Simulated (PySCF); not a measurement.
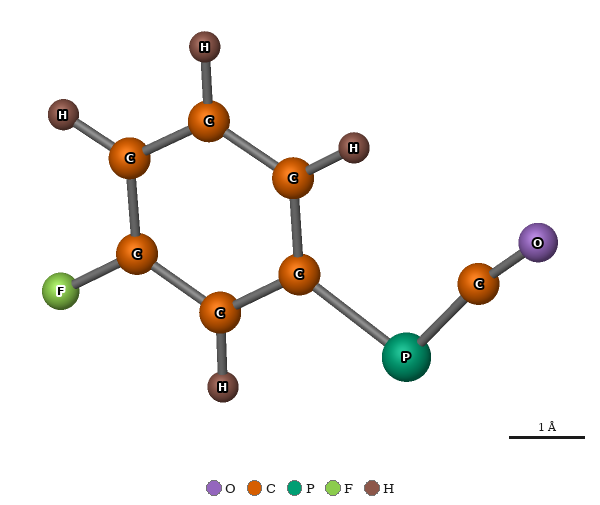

Fig. 1: The structure as given in the input (ball-and-stick view, seen at a tilt).

**Run report: C₇H₄FOP, spin–spin coupling calculation**

C₇H₄FOP, computed with B97-D/cc-pVDZ indirect spin-spin coupling, non-relativistic, gas phase (PySCF 2.14.0).

The run did not end well. The geometry comes from this level: GFN2-xTB.

## Input
```
{"job": {"kind": "j", "xc": "B97-D", "basis": "cc-pVDZ", "scf": {"diis": false, "max_cycle": 90}}, "charge": 0, "multiplicity": 1}
O      4.070406     0.736016     0.071801
C      3.244859    -0.065937    -0.079355
P      2.270499    -1.370925    -0.316299
C      0.640098    -0.549612    -0.221819
C      0.457750     0.814937    -0.003061
C     -0.817805     1.343467     0.051286
C     -1.931333     0.535182    -0.109170
C     -1.733154    -0.816372    -0.325082
F     -2.803562    -1.619375    -0.483325
C     -0.470872    -1.373338    -0.384160
H      1.311461     1.463564     0.124778
H     -0.947597     2.401391     0.221235
H     -2.931785     0.934408    -0.069455
H     -0.359644    -2.433879    -0.554299
```

The first line tells a small driver script what to run in PySCF; the rest is the geometry in Å.

Run as:
```bash
OMP_NUM_THREADS=1 python <driver script> task.json out
```

## The program's output
```
final grid: 134688 points
cycle   1  E = -785.1008080515  dE =  1.696e+00  |g| = 8.817e-01  |ddm| = 8.477e+00
cycle   2  E = -784.0691231500  dE =  1.032e+00  |g| = 2.352e+00  |ddm| = 3.910e+00
cycle   3  E = -780.8178865038  dE =  3.251e+00  |g| = 4.050e+00  |ddm| = 8.318e+00
cycle   4  E = -719.5800244578  dE =  6.124e+01  |g| = 1.234e+01  |ddm| = 5.535e+01
cycle   5  E = -525.5580542208  dE =  1.940e+02  |g| = 1.688e+01  |ddm| = 7.677e+01
cycle   6  E = -471.8661140648  dE =  5.369e+01  |g| = 1.288e+01  |ddm| = 2.043e+02
cycle   7  E = -323.4265961402  dE =  1.484e+02  |g| = 1.783e+01  |ddm| = 2.140e+02
cycle   8  E = -320.8670507019  dE =  2.560e+00  |g| = 1.364e+01  |ddm| = 1.564e+02
cycle   9  E = -232.3540668652  dE =  8.851e+01  |g| = 1.825e+01  |ddm| = 1.661e+02
cycle  10  E = -257.8416131443  dE = -2.549e+01  |g| = 1.486e+01  |ddm| = 1.668e+02
[... 70 cycles left out ...]
cycle  81  E = -241.3010066186  dE =  1.504e+01  |g| = 1.868e+01  |ddm| = 1.589e+02
cycle  82  E = -256.3417098929  dE = -1.504e+01  |g| = 1.474e+01  |ddm| = 1.589e+02
cycle  83  E = -241.3010066186  dE =  1.504e+01  |g| = 1.868e+01  |ddm| = 1.589e+02
cycle  84  E = -256.3417098929  dE = -1.504e+01  |g| = 1.474e+01  |ddm| = 1.589e+02
cycle  85  E = -241.3010066186  dE =  1.504e+01  |g| = 1.868e+01  |ddm| = 1.589e+02
cycle  86  E = -256.3417098929  dE = -1.504e+01  |g| = 1.474e+01  |ddm| = 1.589e+02
cycle  87  E = -241.3010066186  dE =  1.504e+01  |g| = 1.868e+01  |ddm| = 1.589e+02
cycle  88  E = -256.3417098929  dE = -1.504e+01  |g| = 1.474e+01  |ddm| = 1.589e+02
cycle  89  E = -241.3010066186  dE =  1.504e+01  |g| = 1.868e+01  |ddm| = 1.589e+02
cycle  90  E = -256.3417098929  dE = -1.504e+01  |g| = 1.474e+01  |ddm| = 1.589e+02
SCF not converged, last energy = -256.3417098929
```

## Outcome

- outcome: not converged
- total energy: −256.341710 hartree
- HOMO: −153.59 eV
- LUMO: −149.51 eV
- dipole moment: 860.36 D
- hardware: 1 CPU thread, shared host
- wall time: 2.7 min
- peak memory: 0.5 GiB

## Diagnosis

Some settings of this run were drawn to be unusual or wrong. The run did not converge. At least one of its steps failed, so the values that rest on that step are not results.

Hardware used: one thread of Arm Neoverse V2. The machine was shared with other jobs.
